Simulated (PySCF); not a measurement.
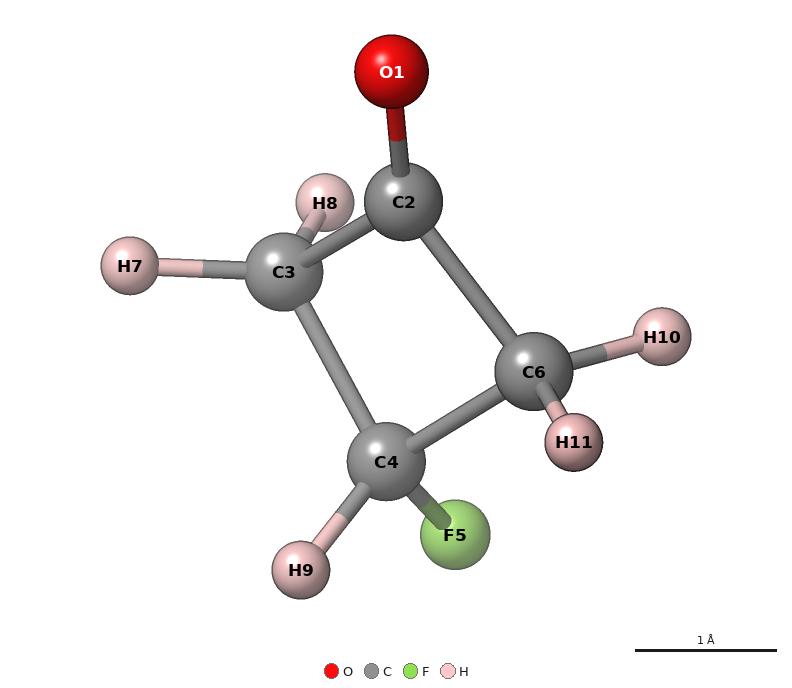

Orthographic view. Atoms fade into the background with distance from the viewer. Computed geometry: PBE0-D3(BJ)/def2-SVP optimisation. No frequency run is at hand to confirm it as a minimum.

Give the geometry as a Z-matrix, atoms in numerical order, with these reference atoms: 2 to 1; 3 to 2, 1; 4 to 3, 2, 1; 5 to 4, 3, 2; 6 to 2, 1, 3; 7 to 3, 2, 1; 8 to 3, 7, 2; 9 to 4, 5, 3; 10 to 6, 2, 1; 11 to 6, 10, 2.

```
O  
C    1   1.194
C    2   1.525   1   134.0
C    3   1.539   2    87.3   1  -162.5
F    4   1.364   3   115.2   2  -131.0
C    2   1.525   1   134.0   3  -173.3
H    3   1.100   2   117.8   1   -39.9
H    3   1.103   7   109.2   2  -127.6
H    4   1.102   5   108.6   3   128.1
H    6   1.103   2   110.8   1   -86.9
H    6   1.100  10   109.2   2  -131.5
```

Timing: the PBE0-D3(BJ)/def2-SVP geometry optimisation behind this (11 atoms in its input) needed 40 s of wall time on one thread (processor not recorded).
